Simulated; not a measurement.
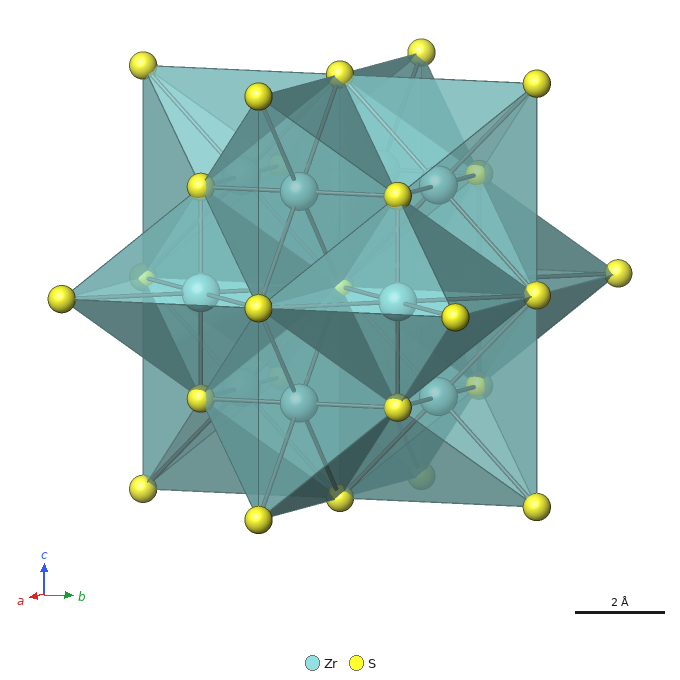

Figure 1. The structure as given in the input (polyhedral view of the cell of the calculation, seen slightly off an axis; polyhedra are completed across the faces of the cell).

Single-point calculation, with input and output: Zr3S2

The run: single-point calculation of Zr3S2 (Pm-3m, 5 atoms in the cell). Method and program: DFT, lda+u, plane waves, PAW.

The structure was made by a generator, so it may or may not be a known phase.

### Input file
```yaml
crystal:
  lattice:
    - [4.7969018094, 0.0, 0.0]
    - [0.0, 4.7969018094, 0.0]
    - [0.0, 0.0, 4.7969018094]
  atoms:
    - { symbol: Zr, position: [0.5, 0.0, 0.0] }
    - { symbol: Zr, position: [0.0, 0.5, 0.0] }
    - { symbol: Zr, position: [0.0, 0.0, 0.5] }
    - { symbol: S, position: [0.5, 0.5, 0.5] }
    - { symbol: S, position: [0.0, 0.0, 0.0] }
basis:
  ecutwfc: 420
kpoints:
  mp_grid: { grid: [8, 8, 8] }
hamiltonian:
  xc: lda+u
scf:
  occupations: { method: gaussian, width: 0.1 }
  max_iter: 60
output:
  forces: true
  eigenvalues: true
  stress: true
```

Machine: 1 thread of Intel Xeon @ 2.70GHz, 189 GiB of memory available, shared host.

Launch command:
```bash
dft run input.yaml --threads 1 --pin off --max-ram 2560MiB --backend cpu --events-out ev --progress --plain --runs-dir out
```

### The program's output
```
Error: YAML parse error: error: line 17 column 7: hamiltonian.xc: unknown variant `lda+u`, expected one of `lda`, `lda-pw`, `pw92`, `pbe`, `pbesol`, `rpbe`, `revpbe`, `blyp`, `pbe0`, `revpbe0`, `b3lyp`, `b3lyp5`, `hse06`, `wpbeh`, `hiss`, `lc_wpbe`, `cam_b3lyp`, `hf`, `r2scan`, `r2scanh`, `r2scan0`, `r2scan50`
  --> <input>:17:7
   |
15 |   mp_grid: { grid: [8, 8, 8] }
16 | hamiltonian:
17 |   xc: lda+u
   |       ^ hamiltonian.xc: unknown variant `lda+u`, expected one of `lda`, `lda-pw`, `pw92`, `pbe`, `pbesol`, `rpbe`, `revpbe`, `blyp`, `pbe0`, `revpbe0`, `b3lyp`, `b3lyp5`, `hse06`, `wpbeh`, `hiss`, `lc_wpbe`, `cam_b3lyp`, `hf`, `r2scan`, `r2scanh`, `r2scan0`, `r2scan50`
18 | scf:
19 |   occupations: { method: gaussian, width: 0.1 }
   |
```

### What the run reported

```tsv
quantity	value
outcome	refused by the program
space group (tolerance 0.01 Å)	Pm-3m (221)
```

### What went wrong

The input was spoiled on purpose: an unknown functional (`hamiltonian.xc`). The program refused the input: “YAML parse error: error: line 17 column 7: hamiltonian.xc: unknown variant `lda+u`, expected one of `lda`, `lda-pw`, `pw92`, `pbe`, `pbesol`, `rpbe`, `revpbe`, `blyp`, `pbe0`, `revpbe0`, `b3lyp`, `b3lyp5`, `hse06`, `wpbeh`, `hiss`, `lc_wpbe`, `cam_b3lyp`, `hf`, `r2scan`, `r2scanh`, `r2scan0`, `r2scan50` --> …”

The run behind this (5 atoms in its input) lasted 0.03 s of wall time on one thread of Intel Xeon at 2.7 GHz. The machine was shared, so the time is rough. The program was a development build.
